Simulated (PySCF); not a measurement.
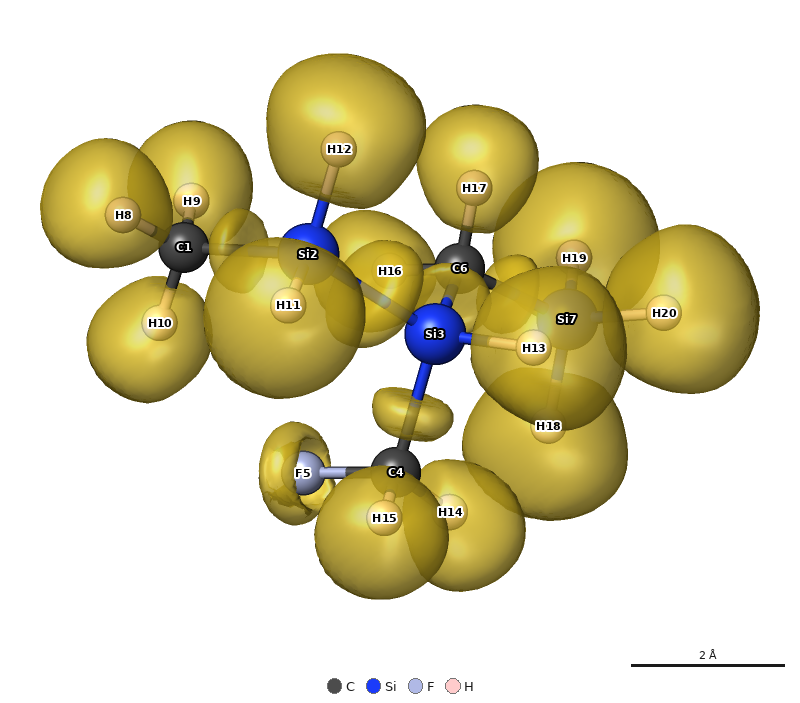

*C3H13FSi3. Isosurface of the ELF at 0.85 (yellow), seen at an oblique angle. Core shells and regions of very low density are left out.*

Geometry: GFN2-xTB.

The calculation used PBE0/pcSseg-1, SCF density, gas phase, non-relativistic in PySCF 2.14.0.

Input

```
{"job": {"kind": "nmr", "xc": "PBE0", "basis": "pcSseg-1"}, "charge": 0, "multiplicity": 1}
C     -2.813351     0.594838    -0.828137
Si    -2.172443    -0.191479     0.780252
Si     0.118834    -0.576082     0.688011
C      0.522319    -1.803403    -0.742170
F      0.041542    -1.306214    -1.942163
C      1.111496     1.017507     0.347173
Si     3.011030     0.896031     0.353488
H     -3.893587     0.710101    -0.814345
H     -2.381214     1.579415    -0.986332
H     -2.556742    -0.015418    -1.689628
H     -2.944209    -1.421622     1.022268
H     -2.503393     0.715070     1.893133
H      0.692902    -1.251467     1.869313
H      1.593118    -1.962758    -0.884782
H      0.044314    -2.776182    -0.605049
H      0.799326     1.416606    -0.619683
H      0.815034     1.764044     1.085597
H      3.472546    -0.026085    -0.685410
H      3.572380     2.225318     0.092438
H      3.464951     0.422459     1.662990
```

Command:

```sh
OMP_NUM_THREADS=1 python probes_run.py task.json out
```

What do the ELF domains correspond to?

At this value the surface marks out four regions between bonded C–Si atoms (shared pairs), one region between bonded Si–Si atoms (shared pairs), 13 regions around hydrogen nuclei and one region wrapped around F (its lone pairs, merged into a ring or cap).

Values along some short contacts:
C–F (1.39 Å): the ELF peaks at about 0.85 between the atoms: a shared but strongly polarised pair. C–Si (1.90 Å): the ELF peaks at about 0.95 between the atoms; localised, covalent bonding.

Run time: the PBE0/pcSseg-1 NMR shielding run behind this (20 atoms in its input) needed 36 s on one thread of Arm Neoverse V2, with a peak memory of 0.93 GiB. The host was shared, so the time is rough.
